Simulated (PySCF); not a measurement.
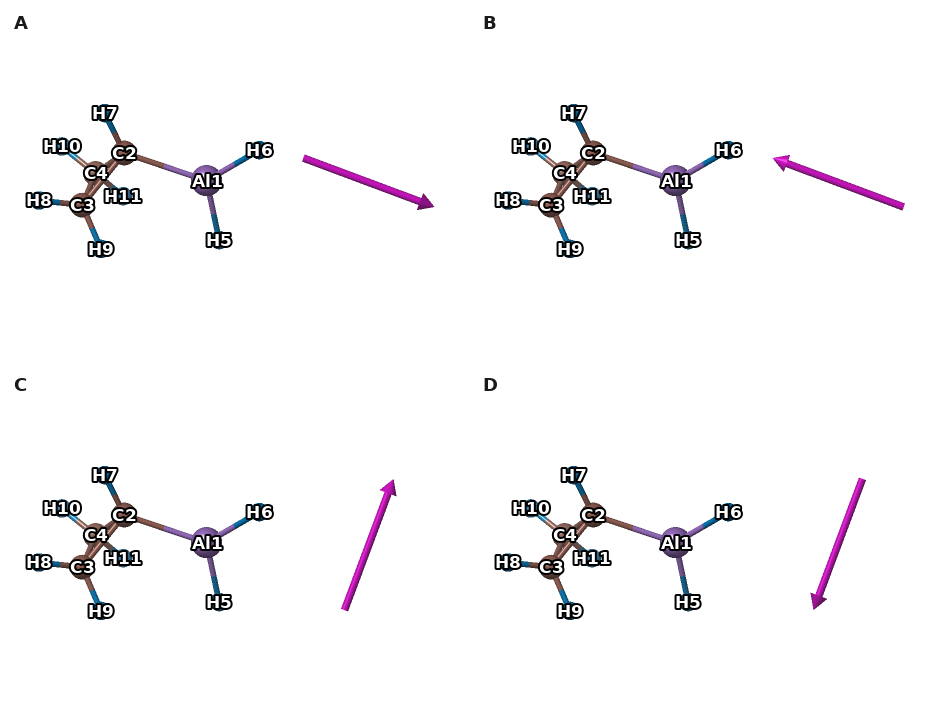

The same molecule four times, each with an arrow. Computed geometry: GFN2-xTB optimisation. No frequency run is at hand to confirm it as a minimum. Properties computed with B3LYP/pcJ-1, gas phase (PySCF 2.14.0).

> Which arrow points along the dipole moment, from the negative to the positive end?

B. The dipole moment is 0.87 D; it points from the side of H6 to the side of H8, H10 (the outermost atoms at the two ends).

The geometry is semi-empirical. Around Al such bond lengths and angles can be off by a tenth of an ångström or more and by several degrees, and values that hang on the shape move with them.

Cost: the B3LYP/pcJ-1 indirect spin-spin coupling run behind this (11 atoms in its input) took 14 s of wall time on one thread of Arm Neoverse V1, with a peak memory of 0.76 GiB. The host was shared, so the time is rough.
